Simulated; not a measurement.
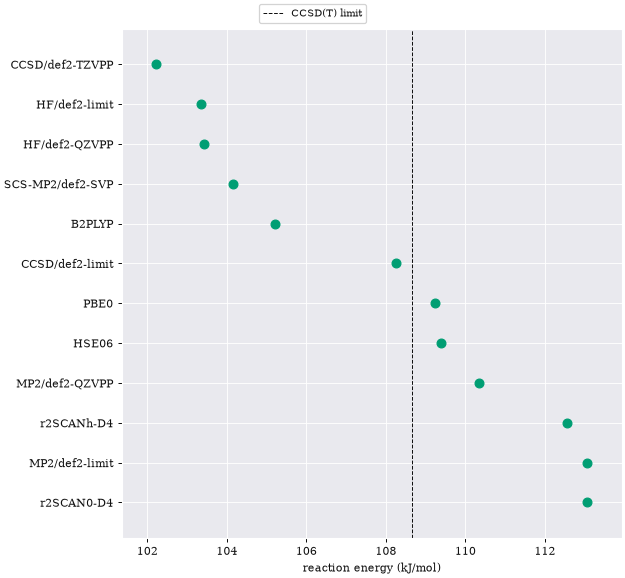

Electronic reaction energy of C₂H₈SeSi (CC[Se][SiH3]) + CH₄ (C) → C₃H₈Se (CC[Se]C) + SiH₄ ([SiH4]) (SMILES in brackets) at several levels (functionals in def2-TZVPP unless a basis is named), isolated molecules at PBE0-D4 triple-zeta geometries, minima by their frequencies, no zero-point or thermal terms. The line is frozen-core CCSD(T) at the basis limit (MP2 extrapolated from triple and quadruple zeta, plus CCSD(T) less MP2 in a smaller set). B2PLYP holds a correlation term that converges slowly with the basis, so part of the distance to the limit is basis error. No dispersion term is added to B2PLYP, PBE0 and HSE06. The distance of CCSD/def2-TZVPP, SCS-MP2/def2-SVP and MP2/def2-QZVPP to the limit includes basis error. The limit lies 6.0 kJ/mol from CCSD(T)/def2-TZVPP, so the line itself is uncertain by a part of that.

Which level comes closest to the line (CCSD(T) limit), and which misses most?

Answer. Closest CCSD/def2-limit (108.3 kJ/mol), against 108.7 kJ/mol; farthest CCSD/def2-TZVPP (102.2 kJ/mol).

What range do the values span, the line included?

Answer. From 102.2 kJ/mol (CCSD/def2-TZVPP) to 113.1 kJ/mol (r2SCAN0-D4).

Known limits of this run: no scalar relativity up to krypton; outer-core shells are correlated without core-valence functions, which makes the correlated values less sure; one conformer of each flexible molecule.
